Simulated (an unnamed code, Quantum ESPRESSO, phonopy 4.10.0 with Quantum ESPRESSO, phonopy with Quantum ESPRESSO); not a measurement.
## KAl3 (Pm-3m): converging finite-displacement phonons

Aim: how the phonons of KAl3 (Pm-3m) from displaced cells move with one setting.

Calculated with Quantum ESPRESSO 7.5; DFT PBE, scalar-relativistic, plane waves, JTH PAW pseudopotentials (first level).

The structure was built from a prototype and need not be the compound's stable phase.

## (1) Starting point

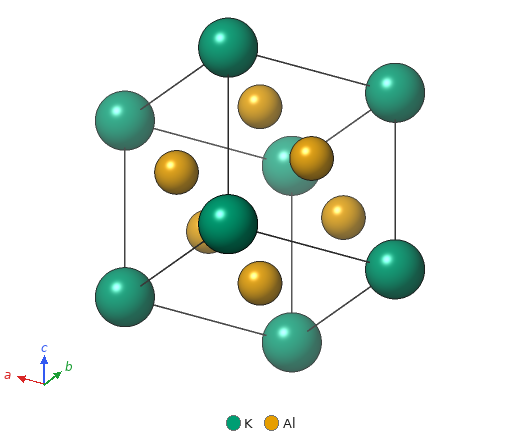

The starting structure, seen from a free direction (potassium teal, aluminium orange). Some periodic images of atoms are drawn too.

## (2) A first look

A cheap run with smearing and empty bands tells whether the crystal has a gap, which sets the smearing width and the k meshes later on.

This step: DFT PBE, scalar-relativistic, plane waves, PAW; PAW set soft_1 (unnamed code).

The input, input.yaml:

```yaml
crystal:
  lattice:
    - [4.88595171, 0.0, 0.0]
    - [0.0, 4.88595171, 0.0]
    - [0.0, 0.0, 4.88595171]
  atoms:
    - { symbol: K, position: [0.0, 0.0, 0.0] }
    - { symbol: Al, position: [0.0, 0.5, 0.5] }
    - { symbol: Al, position: [0.5, 0.0, 0.5] }
    - { symbol: Al, position: [0.5, 0.5, 0.0] }
kpoints:
  mp_grid: { grid: [4, 4, 4] }
hamiltonian:
  xc: pbe
  pseudopotentials: { kind: paw, paw: { folder: soft_1 } }
scf:
  occupations: { method: gaussian, width: 0.1 }
output:
  forces: true
  stress: true
  eigenvalues: true
```

Run with:

```sh
$ dft run input.yaml --threads 2 --pin off --max-ram 5120MiB --backend cpu --events-out ev --progress --plain --runs-dir out
```

Numbers of over 12 decimals in the logs are rounded to 6 here.

The program printed:

```text
Engine: dft, aarch64-unknown-linux-gnu
Pseudopotentials: kind: paw
Pseudopotential: K, paw, valence charge 9, recommended cutoff 420 eV (normal), soft_1/K.paw
Pseudopotential: Al, paw, valence charge 3, recommended cutoff 420 eV (normal), soft_1/Al.paw
Functional definition: PBE
  parameter kappa = 0.804
  parameter beta = 0.066725
  exchange = pbe_x(kappa = kappa, mu = beta*pi^2/3)
  correlation = pbe_c(beta = beta)
Crystal: 4 atoms, lattice volume = 116.640 Å³
Basis set: ecut = 420 eV, 2301 PW (Γ), exchange–correlation on 72×72×72 points (8 copies of the dense FFT grid, shifted against one another)
Bands: 13, of which v1, the nominal top of the filled ones, is band 9 counted from 1 (8 counted from 0)
Symmetry: 48 space group operations
Space group: Pm-3m (ITA 221), of the structure as read, at distance tolerance 4.9e-5 Å
k-points: 10 of 64
Non-local potential: K, projectors of the file, l = 0: 3, l = 1: 2, l = 2: 2
[...]
E_smearing   = -0.011041  (= −TS)
  E_closure    = -0.000000  (closes the sum)
  Σ components = -3147.874011   (vs F -3147.874011, Δ=0.00e0)
--- Forces (eV/Å), atoms counted from 1 ---
  atom   1  K     -0.00000000     0.00000000     0.00000000
  atom   2  Al     0.00000000     0.00000000     0.00000000
  atom   3  Al     0.00000000    -0.00000000     0.00000000
  atom   4  Al     0.00000000    -0.00000000     0.00000000
  max |Σ_I F_I| component: 6.16e-31 eV/Å
--- Stress (GPa, compression-positive) ---
       -3.928363       0.000000       0.000000
       -0.000000      -3.928363       0.000000
        0.000000       0.000000      -3.928363
  P = ⅓ Tr σ = -3.9284 GPa (-39.284 kbar)
--- Band table (eV; the first three rows and the last of 10) ---
  k-point 0: bands = [... 5 lower, 1.7666, 1.7666, 3.1406, 3.1406, 3.1406, 6.5381, 7.3339, 7.3339]
  k-point 1: bands = [... 5 lower, 0.2342, 2.0492, 3.3359, 3.3359, 4.4136, 5.6341, 6.0580, 6.0580]
  k-point 2: bands = [... 5 lower, -1.1638, 2.4824, 3.6239, 3.6239, 4.5292, 5.2670, 5.2670, 5.8211]
  k-point 9: bands = [... 5 lower, 0.0027, 0.0027, 1.3445, 2.6701, 2.6701, 2.6701, 6.6708, 10.4805]
[key lines of the parts left out:]
SCF converged after 6 iterations
Free energy (F): -3147.874011 eV
Fermi energy:    3.751180 eV
```

The job ended after 0.61 s (2 threads of Arm Neoverse V2, shared host; peak memory 0.3 GiB).

Worked out from the results:

```yaml
pressure: -3.928 GPa
volume_per_atom: 29.16 Å³
gap_on_the_k_mesh: 0 eV
```

No gap opens on this mesh, so smearing is kept; the start stands at -3.9 GPa.

## (3) Relaxing the cell, Quantum ESPRESSO PBE

A level has its own equilibrium cell, which is sought here. Plane waves with JTH PAW potentials: the basis doesn't move with the atoms and converges with the cutoff.

This step: DFT PBE, scalar-relativistic, plane waves, JTH PAW pseudopotentials (Quantum ESPRESSO 7.5).

The input, relax.py:

```python
import os
import numpy as np
from ase.io import read, write
from ase.calculators.espresso import Espresso, EspressoProfile
from ase.constraints import FixSymmetry
from ase.optimize import BFGS
from ase.filters import FrechetCellFilter

def calculator(label):
    return Espresso(profile=EspressoProfile(command='mpirun -n 2 pw.x -nk 2', pseudo_dir=os.path.abspath('pseudo')), directory=label,
                    pseudopotentials={'K': 'K.upf', 'Al': 'Al.upf'}, kpts=(10, 10, 10),
                    input_data=dict(ecutwfc=70.0, ecutrho=350.0, occupations='smearing', smearing='fd', degauss=0.00735, conv_thr=1e-10,
                                    mixing_beta=0.7, electron_maxstep=200, tprnfor=True, tstress=True))

atoms = read('POSCAR')
atoms.set_constraint(FixSymmetry(atoms, symprec=1e-3))
atoms.calc = calculator('relax')
opt = BFGS(FrechetCellFilter(atoms), trajectory='relax.traj')
if not opt.run(fmax=0.002, steps=80):
    raise RuntimeError('relaxation not converged')
print('cell', atoms.cell.cellpar().round(4), 'volume per atom', round(atoms.get_volume() / len(atoms), 4))
```

The input, POSCAR:

```
K  Al
 1.0000000000000000
     4.8859517099999996    0.0000000000000000    0.0000000000000000
     0.0000000000000000    4.8859517099999996    0.0000000000000000
     0.0000000000000000    0.0000000000000000    4.8859517099999996
 K   Al 
   1   3
Direct
  0.0000000000000000  0.0000000000000000  0.0000000000000000
  0.0000000000000000  0.5000000000000000  0.5000000000000000
  0.5000000000000000  0.0000000000000000  0.5000000000000000
  0.5000000000000000  0.5000000000000000  0.0000000000000000
```

Run with:

```sh
$ python relax.py
```

The program printed:

```text
[clock times left out]
Step          Energy          fmax
BFGS:    0    -3147.668031        0.782455
BFGS:    1    -3147.693928        0.762860
BFGS:    2    -3148.027110        0.313983
BFGS:    3    -3148.066041        0.151704
BFGS:    4    -3148.075200        0.016117
BFGS:    5    -3148.075304        0.000700
cell [ 4.5217  4.5217  4.5217 90.     90.     90.    ] volume per atom 23.1129
```

Step by step:

| step | energy less that of the first step (eV) | volume (Å³) |
| --- | --- | --- |
| 1 | 0.0000 | 116.64 |
| 2 | -0.0259 | 115.67 |
| 3 | -0.3591 | 99.55 |
| 4 | -0.3980 | 89.64 |
| 5 | -0.4072 | 92.76 |
| 6 | -0.4073 | 92.45 |

| conventional cell, symmetrised | before | after | change |
| --- | --- | --- | --- |
| a (Å) | 4.886 | 4.522 | -7.5 % |
| b (Å) | 4.886 | 4.522 | -7.5 % |
| c (Å) | 4.886 | 4.522 | -7.5 % |
| volume (Å³/atom) | 29.16 | 23.11 | -20.7 % |

The relaxed structure:

```
CELL_PARAMETERS angstrom
4.52173 0.00000 0.00000
0.00000 4.52173 0.00000
0.00000 0.00000 4.52173
ATOMIC_POSITIONS crystal
K 0.00000 0.00000 0.00000
Al 0.00000 0.50000 0.50000
Al 0.50000 0.00000 0.50000
Al 0.50000 0.50000 0.00000
```

Worked out from the results:

```yaml
volume_per_atom: 23.11 Å³
```

The cutoff is raised for this step, since the stress converges more slowly than the forces and a low one would shrink the cell.

## (4) Displaced cells, cutoff 52 Ry

At the zone centre all cells move alike, so single atoms of the unit cell are moved, by 0.02 Å along the few directions that symmetry leaves unlike.

The input, forces.py:

```python
import os
import numpy as np
from ase.io import read, write
from ase.calculators.espresso import Espresso, EspressoProfile
from glob import glob

def calculator(label):
    return Espresso(profile=EspressoProfile(command='mpirun -n 2 pw.x -nk 2', pseudo_dir=os.path.abspath('pseudo')), directory=label,
                    pseudopotentials={'K': 'K.upf', 'Al': 'Al.upf'}, kpts=(10, 10, 10),
                    input_data=dict(ecutwfc=52.0, ecutrho=260.0, occupations='smearing', smearing='fd', degauss=0.00735, conv_thr=1e-10,
                                    mixing_beta=0.7, electron_maxstep=200, tprnfor=True, tstress=False))

forces = []
for name in sorted(glob('POSCAR-*')):
    atoms = read(name, format='vasp')
    atoms.calc = calculator(name.replace('POSCAR', 'disp'))
    forces.append(atoms.get_forces())
    print(name, 'energy', round(atoms.get_potential_energy(), 6), 'eV  largest force', round(float(abs(forces[-1]).max()), 5), 'eV/A', flush=True)
np.save('forces.npy', np.array(forces))
```

The input, POSCAR:

```
K  Al
 1.0000000000000000
     4.5217289999999970    0.0000000000000000    0.0000000000000000
     0.0000000000000000    4.5217289999999970    0.0000000000000000
     0.0000000000000000    0.0000000000000000    4.5217289999999970
 K   Al 
   1   3
Direct
  0.0000000000000000  0.0000000000000000  0.0000000000000000
  0.0000000000000000  0.5000000000000000  0.5000000000000000
  0.5000000000000000  0.0000000000000000  0.5000000000000000
  0.5000000000000000  0.5000000000000000  0.0000000000000000
```

The input, displace.py:

```python
import phonopy
from phonopy.interface.calculator import read_crystal_structure, write_supercells_with_displacements

cell, info = read_crystal_structure('POSCAR', interface_mode='vasp')
ph = phonopy.Phonopy(cell, supercell_matrix=[1, 1, 1], primitive_matrix='P')
ph.generate_displacements(distance=0.02)
write_supercells_with_displacements('vasp', ph.supercell, ph.supercells_with_displacements)
ph.save('phonopy_disp.yaml')
print(len(ph.supercells_with_displacements), 'displaced supercells of', len(ph.supercell), 'atoms')
```

Run with:

```sh
$ python displace.py
$ python forces.py
```

The program printed:

```text
POSCAR-001 energy -3148.073299 eV  largest force 0.10181 eV/A
POSCAR-002 energy -3148.0741 eV  largest force 0.03562 eV/A
```

The largest force components lie between 0.036 and 0.10 eV/Å. The forces are taken at 52 Ry, well under the cutoff of the relaxation, so they carry a larger basis error.

## (5) Force constants by phonopy, cutoff 52 Ry

Forces over shifts give the constants, symmetry fills in the rest, and the drift of the forces is removed so that the acoustic modes vanish at Γ.

The input, phonons.py:

```python
import numpy as np
import phonopy

ph = phonopy.load('phonopy_disp.yaml', produce_fc=False, is_nac=False)
f = np.load('forces.npy')
ph.forces = f - f.mean(axis=1, keepdims=True)
ph.produce_force_constants()
ph.symmetrize_force_constants()
ph.run_qpoints([[0, 0, 0]])
print('THz', np.round(ph.qpoints.frequencies[0], 3))
ph.set_irreps([0, 0, 0], degeneracy_tolerance=0.05)
ph.show_irreps()
```

Run with:

```sh
$ python phonons.py
```

The program printed:

```text
THz [-1.677 -1.677 -1.677  0.     0.     0.     4.714  4.714  4.714  7.348
  7.348  7.348]

-------------------------------
  Irreducible representations
-------------------------------
q-point: [0. 0. 0.]
Point group: m-3m
Point group at q-point: m-3m

Original rotation matrices:

     1         2         3         4         5         6
 --------  --------  --------  --------  --------  --------
  1  0  0  -1  0  0   0 -1  0   0  1  0  -1  0  0   1  0  0
  0  1  0   0 -1  0   1  0  0  -1  0  0   0 -1  0   0  1  0
  0  0  1   0  0 -1   0  0  1   0  0 -1   0  0  1   0  0 -1

     7         8         9        10        11        12
 --------  --------  --------  --------  --------  --------
  0  1  0   0 -1  0   1  0  0  -1  0  0   0 -1  0   0  1  0
 -1  0  0   1  0  0   0 -1  0   0  1  0  -1  0  0   1  0  0
  0  0  1   0  0 -1   0  0 -1   0  0  1   0  0 -1   0  0  1

    13        14        15        16        17        18
 --------  --------  --------  --------  --------  --------
 -1  0  0   1  0  0   0  1  0   0 -1  0   0  0  1   0  0 -1
  0  1  0   0 -1  0   1  0  0  -1  0  0   1  0  0  -1  0  0
  0  0 -1   0  0  1   0  0 -1   0  0  1   0  1  0   0 -1  0

    19        20        21        22        23        24
 --------  --------  --------  --------  --------  --------
  0  0  1   0  0 -1   0  0  1   0  0 -1   0  0  1   0  0 -1
  0 -1  0   0  1  0  -1  0  0   1  0  0   0  1  0   0 -1  0
  1  0  0  -1  0  0   0 -1  0   0  1  0  -1  0  0   1  0  0

    25        26        27        28        29        30
 --------  --------  --------  --------  --------  --------
  0  0 -1   0  0  1   0  0 -1   0  0  1   0  0 -1   0  0  1
  1  0  0  -1  0  0   0 -1  0   0  1  0  -1  0  0   1  0  0
  0 -1  0   0  1  0  -1  0  0   1  0  0   0  1  0   0 -1  0

    31        32        33        34        35        36
 --------  --------  --------  --------  --------  --------
  0  0 -1   0  0  1   0  1  0   0 -1  0   1  0  0  -1  0  0
[...]
37        38        39        40        41        42
 --------  --------  --------  --------  --------  --------
[...]
43        44        45        46        47        48
 --------  --------  --------  --------  --------  --------
[...]
Transformation matrix:

 1.000  0.000  0.000
 0.000  1.000  0.000
 0.000  0.000  1.000

Rotation matrices after transformation matrix:

     E         i        C4        S4       C4^2       sgh
 --------  --------  --------  --------  --------  --------
[...]
C4        S4       C4^2       sgh       C2        sgd
 --------  --------  --------  --------  --------  --------
[...]
C4^2       sgh       C2        sgd       C3        S6
 --------  --------  --------  --------  --------  --------
[...]
C2        sgd       C3        S6        C4        S4
 --------  --------  --------  --------  --------  --------
[...]
C3        S6        C2        sgd       C3        S6
 --------  --------  --------  --------  --------  --------
[...]
C4        S4        C3        S6        C4        S4
 --------  --------  --------  --------  --------  --------
[...]
0  1  0   0 -1  0   0  0  1   0  0 -1   0  0  1   0  0 -1
  1  0  0  -1  0  0   1  0  0  -1  0  0   0 -1  0   0  1  0

    C3        S6        C2        sgd       C3        S6
 --------  --------  --------  --------  --------  --------
  0 -1  0   0  1  0  -1  0  0   1  0  0   0 -1  0   0  1  0
  0  0  1   0  0 -1   0  0  1   0  0 -1   0  0 -1   0  0  1
 -1  0  0   1  0  0   0  1  0   0 -1  0   1  0  0  -1  0  0

    C2        sgd       C3        S6        C4        S4
 --------  --------  --------  --------  --------  --------
 -1  0  0   1  0  0   0  1  0   0 -1  0   1  0  0  -1  0  0
  0  0 -1   0  0  1   0  0 -1   0  0  1   0  0 -1   0  0  1
  0 -1  0   0  1  0  -1  0  0   1  0  0   0  1  0   0 -1  0

Character table:

  1 (  -1.677): T1u
    ( 3,   0.0) ( 3, 180.0) ( 1,   0.0) ( 1, 180.0) ( 1, 180.0) ( 1,   0.0)
    ( 1,   0.0) ( 1, 180.0) ( 1, 180.0) ( 1,   0.0) ( 1, 180.0) ( 1,   0.0)
    ( 1, 180.0) ( 1,   0.0) ( 1, 180.0) ( 1,   0.0) ( 0,   0.0) ( 0,   0.0)
    ( 1, 180.0) ( 1,   0.0) ( 0,   0.0) ( 0,   0.0) ( 1,   0.0) ( 1, 180.0)
    ( 0,   0.0) ( 0,   0.0) ( 1, 180.0) ( 1,   0.0) ( 0,   0.0) ( 0,   0.0)
    ( 1,   0.0) ( 1, 180.0) ( 0,   0.0) ( 0,   0.0) ( 1,   0.0) ( 1, 180.0)
    ( 0,   0.0) ( 0,   0.0) ( 1, 180.0) ( 1,   0.0) ( 0,   0.0) ( 0,   0.0)
    ( 1, 180.0) ( 1,   0.0) ( 0,   0.0) ( 0,   0.0) ( 1,   0.0) ( 1, 180.0)

  4 (  -0.000): T1u
    ( 3,   0.0) ( 3, 180.0) ( 1,   0.0) ( 1, 180.0) ( 1, 180.0) ( 1,   0.0)
    ( 1,   0.0) ( 1, 180.0) ( 1, 180.0) ( 1,   0.0) ( 1, 180.0) ( 1,   0.0)
    ( 1, 180.0) ( 1,   0.0) ( 1, 180.0) ( 1,   0.0) ( 0,   0.0) ( 0,   0.0)
    ( 1, 180.0) ( 1,   0.0) ( 0,   0.0) ( 0,   0.0) ( 1,   0.0) ( 1, 180.0)
    ( 0,   0.0) ( 0,   0.0) ( 1, 180.0) ( 1,   0.0) ( 0,   0.0) ( 0,   0.0)
    ( 1,   0.0) ( 1, 180.0) ( 0,   0.0) ( 0,   0.0) ( 1,   0.0) ( 1, 180.0)
    ( 0,   0.0) ( 0,   0.0) ( 1, 180.0) ( 1,   0.0) ( 0,   0.0) ( 0,   0.0)
    ( 1, 180.0) ( 1,   0.0) ( 0,   0.0) ( 0,   0.0) ( 1,   0.0) ( 1, 180.0)

  7 (   4.714): T2u
[...]
10 (   7.348): T1u
    ( 3,   0.0) ( 3, 180.0) ( 1,   0.0) ( 1, 180.0) ( 1, 180.0) ( 1,   0.0)
    ( 1,   0.0) ( 1, 180.0) ( 1, 180.0) ( 1,   0.0) ( 1, 180.0) ( 1,   0.0)
    ( 1, 180.0) ( 1,   0.0) ( 1, 180.0) ( 1,   0.0) ( 0,   0.0) ( 0,   0.0)
    ( 1, 180.0) ( 1,   0.0) ( 0,   0.0) ( 0,   0.0) ( 1,   0.0) ( 1, 180.0)
    ( 0,   0.0) ( 0,   0.0) ( 1, 180.0) ( 1,   0.0) ( 0,   0.0) ( 0,   0.0)
    ( 1,   0.0) ( 1, 180.0) ( 0,   0.0) ( 0,   0.0) ( 1,   0.0) ( 1, 180.0)
    ( 0,   0.0) ( 0,   0.0) ( 1, 180.0) ( 1,   0.0) ( 0,   0.0) ( 0,   0.0)
    ( 1, 180.0) ( 1,   0.0) ( 0,   0.0) ( 0,   0.0) ( 1,   0.0) ( 1, 180.0)
```

Worked out from the results:

| Item | Value |
| --- | --- |
| highest optical zone-centre mode (no LO-TO term) | 245.1 cm⁻¹ |
| lowest optical zone-centre mode | -55.95 cm⁻¹ |

No LO-TO term; unit eigenvectors of the mass-weighted matrix. Modes at Γ, with each element's share of the kinetic energy (negative means imaginary):

| mode | frequency (cm⁻¹) | symmetry | K % | Al % |
| --- | --- | --- | --- | --- |
| 1 | -56.0 | T1u | 8 | 92 |
| 2 | -56.0 | T1u | 8 | 92 |
| 3 | -56.0 | T1u | 8 | 92 |
| 4 | 0.0 | T1u | 33 | 67 |
| 5 | 0.0 | T1u | 33 | 67 |
| 6 | 0.0 | T1u | 33 | 67 |
| 7 | 157.2 | T2u | 0 | 100 |
| 8 | 157.2 | T2u | 0 | 100 |
| 9 | 157.2 | T2u | 0 | 100 |
| 10 | 245.1 | T1u | 59 | 41 |
| 11 | 245.1 | T1u | 59 | 41 |
| 12 | 245.1 | T1u | 59 | 41 |

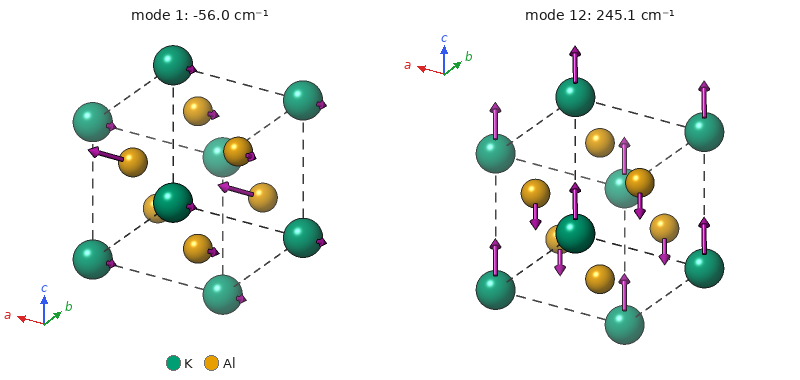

Displacement patterns of modes 1 and 12 at Γ; arrows are exaggerated. Some periodic images of atoms are drawn too.

The lowest optical mode at Γ is imaginary, 56i cm⁻¹.

## (6) Forces on displaced atoms, cutoff 16 Ry

The cutoff sets the plane-wave basis or, with atomic orbitals, the real-space grid on which the energy ripples as atoms move; second derivatives magnify both errors, so it is scanned.

Changes to forces.py since step 4:

```diff
@@ -9,3 +9,3 @@
                     pseudopotentials={'K': 'K.upf', 'Al': 'Al.upf'}, kpts=(10, 10, 10),
-                    input_data=dict(ecutwfc=52.0, ecutrho=260.0, occupations='smearing', smearing='fd', degauss=0.00735, conv_thr=1e-10,
+                    input_data=dict(ecutwfc=16.0, ecutrho=80.0, occupations='smearing', smearing='fd', degauss=0.00735, conv_thr=1e-10,
                                     mixing_beta=0.7, electron_maxstep=200, tprnfor=True, tstress=False))
```

POSCAR is that of step 4.

displace.py is that of step 4.

Run with:

```sh
$ python displace.py
$ python forces.py
```

The program printed:

```text
POSCAR-001 energy -3147.799314 eV  largest force 0.10482 eV/A
POSCAR-002 energy -3147.800135 eV  largest force 0.03656 eV/A
```

The largest force components lie between 0.037 and 0.10 eV/Å.

## (7) From forces to phonons, cutoff 16 Ry

phonons.py is that of step 5.

Run with:

```sh
$ python phonons.py
```

The program printed:

```text
THz [-1.55  -1.55  -1.55  -0.    -0.     0.     4.77   4.77   4.77   7.455
  7.455  7.455]

-------------------------------
  Irreducible representations
-------------------------------
q-point: [0. 0. 0.]
Point group: m-3m
Point group at q-point: m-3m

Original rotation matrices:

     1         2         3         4         5         6
 --------  --------  --------  --------  --------  --------
  1  0  0  -1  0  0   0 -1  0   0  1  0  -1  0  0   1  0  0
  0  1  0   0 -1  0   1  0  0  -1  0  0   0 -1  0   0  1  0
  0  0  1   0  0 -1   0  0  1   0  0 -1   0  0  1   0  0 -1

     7         8         9        10        11        12
 --------  --------  --------  --------  --------  --------
[...]
13        14        15        16        17        18
 --------  --------  --------  --------  --------  --------
[...]
37        38        39        40        41        42
[...]
43        44        45        46        47        48
[...]
Transformation matrix:

 1.000  0.000  0.000
 0.000  1.000  0.000
 0.000  0.000  1.000
[...]
C4^2       sgh       C2        sgd       C3        S6
[...]
C2        sgd       C3        S6        C4        S4
[...]
C3        S6        C2        sgd       C3        S6
[...]
C4        S4        C3        S6        C4        S4
[...]
C3        S6        C2        sgd       C3        S6
 --------  --------  --------  --------  --------  --------
[...]
C2        sgd       C3        S6        C4        S4
 --------  --------  --------  --------  --------  --------
[...]
0  0 -1   0  0  1   0  0 -1   0  0  1   0  0 -1   0  0  1
  0 -1  0   0  1  0  -1  0  0   1  0  0   0  1  0   0 -1  0

Character table:

  1 (  -1.550): T1u
    ( 3,   0.0) ( 3, 180.0) ( 1,   0.0) ( 1, 180.0) ( 1, 180.0) ( 1,   0.0)
    ( 1,   0.0) ( 1, 180.0) ( 1, 180.0) ( 1,   0.0) ( 1, 180.0) ( 1,   0.0)
    ( 1, 180.0) ( 1,   0.0) ( 1, 180.0) ( 1,   0.0) ( 0,   0.0) ( 0,   0.0)
[...]
4 (   0.000): T1u
[...]
7 (   4.770): T2u
[...]
10 (   7.455): T1u
[...]
( 0,   0.0) ( 0,   0.0) ( 1, 180.0) ( 1,   0.0) ( 0,   0.0) ( 0,   0.0)
    ( 1, 180.0) ( 1,   0.0) ( 0,   0.0) ( 0,   0.0) ( 1,   0.0) ( 1, 180.0)
```

The highest optical mode goes from 245 cm⁻¹ in the first run to 249 cm⁻¹ in the same cell.

## (8) The two compared: Quantum ESPRESSO PBE JTH PAW 52 (own cell) and Quantum ESPRESSO PBE JTH PAW 16

Both runs label their modes, so like is set beside like.

Worked out from the results:

```
root-mean-square difference : 3.37 cm⁻¹
largest difference          : 4.24 cm⁻¹
```

Optical modes, paired by symmetry label. Frequencies side by side, by row:

| q (reciprocal lattice) | mode | Quantum ESPRESSO PBE JTH PAW 52 (own cell) (cm⁻¹) | Quantum ESPRESSO PBE JTH PAW 16 (cm⁻¹) |
| --- | --- | --- | --- |
| 0 0 0 | 1 | -55.95 | -51.71 |
| 0 0 0 | 2 | -55.95 | -51.71 |
| 0 0 0 | 3 | -55.95 | -51.71 |
| 0 0 0 | 7 | 157.2 | 159.1 |
| 0 0 0 | 8 | 157.2 | 159.1 |
| 0 0 0 | 9 | 157.2 | 159.1 |
| 0 0 0 | 10 | 245.1 | 248.7 |
| 0 0 0 | 11 | 245.1 | 248.7 |
| 0 0 0 | 12 | 245.1 | 248.7 |

The largest difference on the solved modes is 4.2 cm⁻¹, 1.7 % of the first level's highest frequency, on a mode that goes from 56i to 52i cm⁻¹.

[end of part 1 of 2]

[Host names and launcher messages were left out of these logs when they were recorded.]

[Logs are printed without paths, hosts, clocks, repeated set-up lines and the standing remarks that a program may print on its own settings, such as how far it seeks lower states.]

[Hosts, paths, dates, database ids (printed as entryN), source tags and the programs' standing remarks are cut or masked in the printed files.]
